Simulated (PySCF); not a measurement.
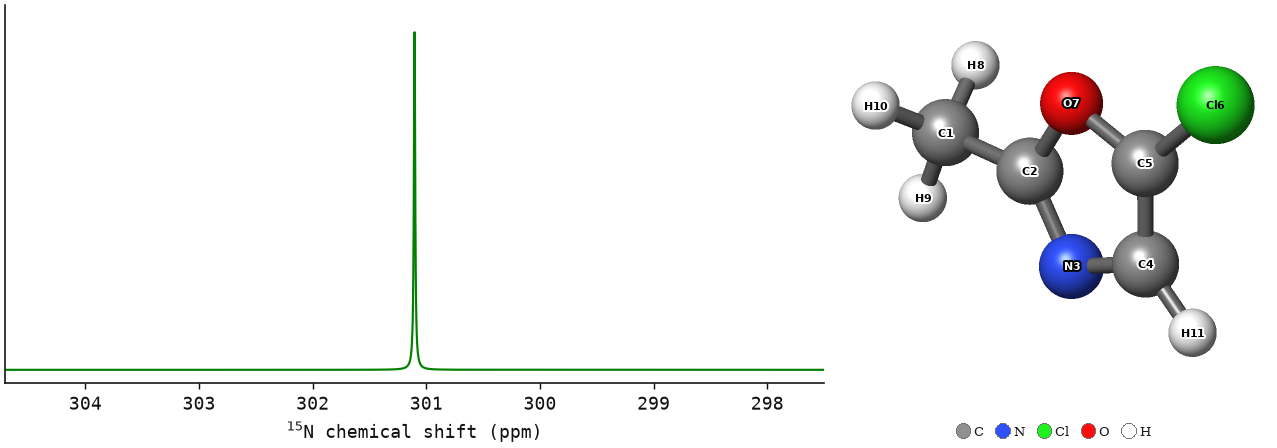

Spectrum and numbered structure of C₄H₄ClNO, SMILES Cc1ncc(Cl)o1. GIAO shifts, PBE0/pcSseg-1 with PySCF 2.14.0, at a GFN2-xTB geometry (no frequency check), against NH₃ for ¹⁵N computed at the same level (¹⁵N: a single molecule, while the usual scales start at liquid NH₃ or nitromethane; multiply bonded nitrogen can come out tens of ppm too deshielded). Gas phase, fully decoupled, line heights follow the number of nuclei, widths are arbitrary (no quadrupolar broadening); values of one conformer, averaged over methyl-type rotors and exact or near symmetry.

**Where does the ¹⁵N line lie?**

At 301.1 ppm (N3).

Known limits of this run: the tight-binding geometry is rougher than a DFT one and adds to the error.

The PBE0/pcSseg-1 NMR shielding run behind this (11 atoms in its input) took 19 s of wall time on one thread of Arm Neoverse V1, with a peak memory of 0.69 GiB. The host was shared, so the time is rough.
